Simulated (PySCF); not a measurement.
Geometry relaxation of H2

- system: H2
- method: RKS PBE0-D4/def2-TZVP, density fitting (PySCF 2.14.0)

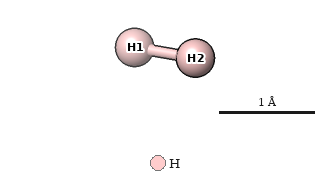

The starting structure (ball-and-stick view, seen at a tilt; atoms are numbered from 1 in the order of the input). Bond lengths as drawn: H–H 0.75 Å.

## Key numbers

```json
{"quantity": "outcome", "value": "converged"}
{"quantity": "total energy", "value": "−31.7908 eV"}
{"quantity": "largest force (length of the vector) at the end", "value": "under 0.001 eV/Å"}
{"quantity": "hardware", "value": "4 threads of Arm Neoverse N1, 77 GiB of memory available, shared host"}
{"quantity": "wall time", "value": "1.7 s (CPU time 2.4 s)"}
{"quantity": "peak memory", "value": "0.17 GiB"}
```

## Input file
```python
import json, numpy as np
from pyscf import gto, scf, dft, mp, cc
EV, BOHR = 27.211386245988, 0.529177210903
mol = gto.M(atom="""
H 1.384495 1.225968 -0.799672
H 0.812160 1.616612 -0.511834
""", basis="def2-tzvp", charge=0, spin=0, max_memory=8670, verbose=0)
def mean_field(mol, dm=None):
    mf = dft.RKS(mol, xc="pbe0").density_fit()
    mf.conv_tol = 1e-9; mf.grids.level = 4
    mf.kernel(dm0=dm)
    if not mf.converged: mf = mf.newton().run(mf.mo_coeff, mf.mo_occ)
    assert mf.converged
    return mf
def d4(mol):
    from pyscf.dispersion.dftd4 import DFTD4Dispersion
    real = gto.M(atom=[(mol.atom_pure_symbol(i), mol.atom_coord(i)) for i in range(2)], unit='B', charge=mol.charge, spin=None, basis='def2-svp', verbose=0)
    r = DFTD4Dispersion(real, xc="pbe0", atm=True).get_dispersion(grad=True); return r["energy"], r["gradient"]
def energy_and_gradient(mol, dm=None):
    mf = mean_field(mol, dm); e, g = d4(mol)
    return mf, (mf.e_tot + e) * EV, (mf.nuc_grad_method().kernel()[:2] + g) * EV / BOHR
out = {}
# rational-function steps on a BFGS-updated Hessian; the first Hessian (eV/A^2) comes from GFN2-xTB
H = np.load("h0.npy"); x = mol.atom_coords(unit="A").ravel(); dm = old = None; trust = 0.2; steps = []
for it in range(90):
    mol.set_geom_(x.reshape(-1, 3), unit="A"); mf, e, g = energy_and_gradient(mol, dm); g = g.ravel(); dm = mf.make_rdm1()
    print(f"relax step {it + 1}: E = {e:.6f} eV, largest force component {abs(g).max():.4f} eV/A", flush=True); steps.append([e, x.reshape(-1, 3).tolist(), (-g).reshape(-1, 3).tolist()])
    if abs(g).max() < 0.008: out['converged'] = True; break
    if old is not None:
        s, z = x - old[0], g - old[1]
        if s @ z > 1e-8: H = H + np.outer(z, z) / (s @ z) - np.outer(H @ s, H @ s) / (s @ H @ s)
        trust = max(0.03, trust / 2) if e > old[2] + 1e-4 else min(0.35, trust * 1.3)
    w, V = np.linalg.eigh(H); w = np.maximum(abs(w), 0.08); f = V.T @ g; M = np.diag(np.append(w, 0.0)); M[-1, :-1] = M[:-1, -1] = f
    dx = V @ (-f / (w - np.linalg.eigvalsh(M)[0])); big = np.linalg.norm(dx.reshape(-1, 3), axis=1).max(); dx *= min(1, trust / big)
    old = (x, g, e); x = x + dx
out.update(energy=e, forces=steps[-1][2], positions=steps[-1][1], steps=steps)
out['s2'] = mf.spin_square()[0]; out['nelec'] = mol.nelec
print(f"Total energy {out['energy']:.6f} eV, <S^2> {out['s2']:.4f}")
json.dump(out, open("out.json", "w"), default=float)
```

Launched with:
```bash
OMP_NUM_THREADS=4 python run.py
```

## Output
```
relax step 1: E = -31.790467 eV, largest force component 0.1171 eV/A
relax step 2: E = -31.790793 eV, largest force component 0.0167 eV/A
relax step 3: E = -31.790800 eV, largest force component 0.0002 eV/A
```

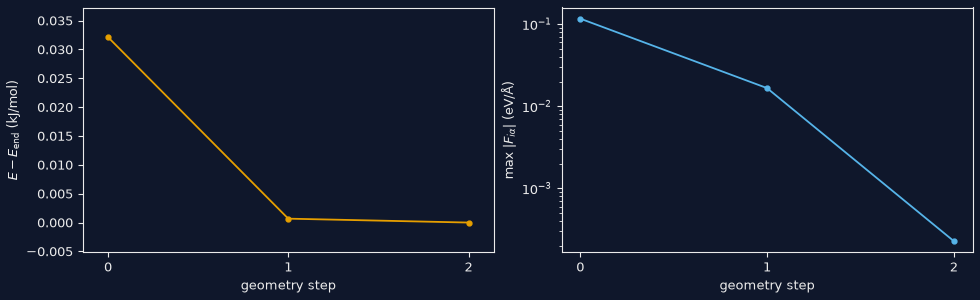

Progress of the relaxation, step by step (the first geometry is step 0 here and step 1 in the log). No atom moves by more than 0.005 Å after the best rigid fit. Distances before and after: H1–H2 0.750 → 0.746 Å. After 2 geometry steps the energy has fallen by 0.03 kJ/mol. Largest force component: 0.12 eV/Å at the start, 0.00023 eV/Å at the end. (Atoms are counted from 1 in the order of the input.)

```
Total energy -31.790800 eV, <S^2> 0.0000
```

## Trajectory as extended XYZ (Å, eV, eV/Å), 3 frames, from step=1 to step=3
```
2
Properties=species:S:1:pos:R:3:forces:R:3 step=1 energy=-31.79047
H     1.3845    1.2260   -0.7997   -0.1171   0.0799   0.0589
H     0.8122    1.6166   -0.5118    0.1171  -0.0799  -0.0589
2
Properties=species:S:1:pos:R:3:forces:R:3 step=2 energy=-31.79079
H     1.3826    1.2272   -0.7987    0.0167  -0.0114  -0.0084
H     0.8140    1.6153   -0.5128   -0.0167   0.0114   0.0084
2
Properties=species:S:1:pos:R:3:forces:R:3 step=3 energy=-31.79080
H     1.3829    1.2271   -0.7988   -0.0002   0.0002   0.0001
H     0.8138    1.6155   -0.5127    0.0002  -0.0002  -0.0001
```
